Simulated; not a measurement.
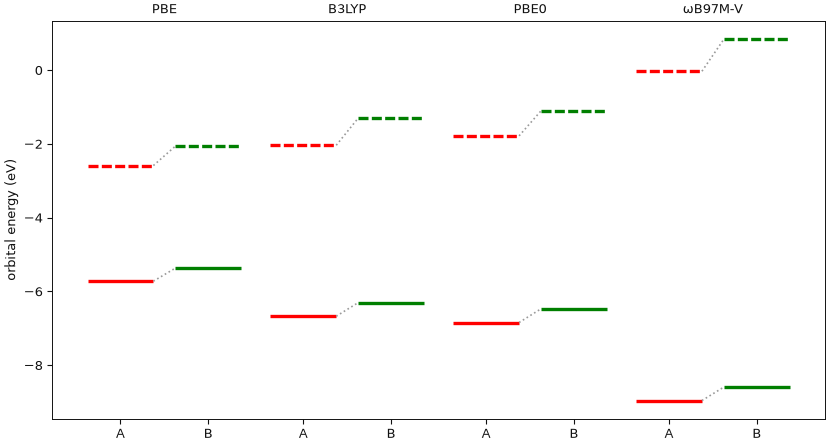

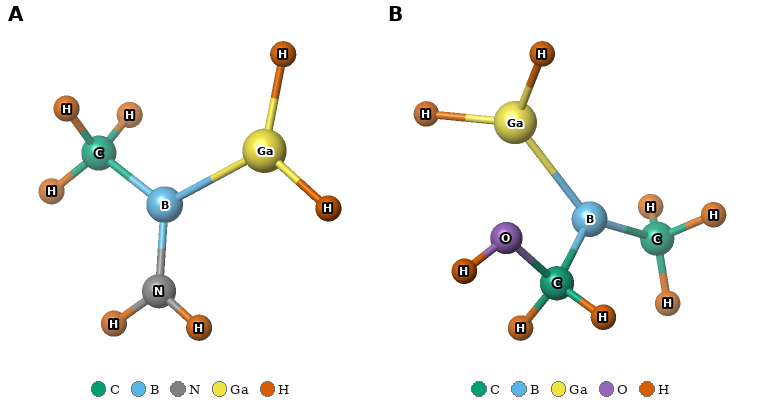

One change: A, CH₇BGaN (SMILES C[B](N)[GaH2]), becomes B, C₂H₈BGaO (SMILES C[B]([GaH2])CO). NH₂ on B is replaced by CH₃O (bound through C). HOMO (solid) and LUMO (dashed) computed in def2-TZVPP at PBE0-D4/def2-TZVP geometries, both minima by their frequencies, gas phase. Empty levels above zero depend strongly on the basis.

What does the change do to HOMO and LUMO?

PBE: the HOMO rises by 0.35 eV, the LUMO rises by 0.53 eV, and the separation goes from 3.14 to 3.31 eV. B3LYP: the HOMO rises by 0.37 eV, the LUMO rises by 0.74 eV, and the separation goes from 4.64 to 5.00 eV. PBE0: the HOMO rises by 0.37 eV, the LUMO rises by 0.68 eV, and the separation goes from 5.06 to 5.37 eV. ωB97M-V: the HOMO rises by 0.37 eV, the LUMO rises by 0.87 eV, and the separation goes from 8.93 to 9.43 eV.

Do the functionals agree on the effect?

They agree on the direction for both levels; the HOMO shift lies between 0.35 and 0.37 eV and the LUMO shift between 0.53 and 0.87 eV, while the separations themselves differ by up to 6.1 eV between functionals.

Caveats: one conformer of each flexible molecule.
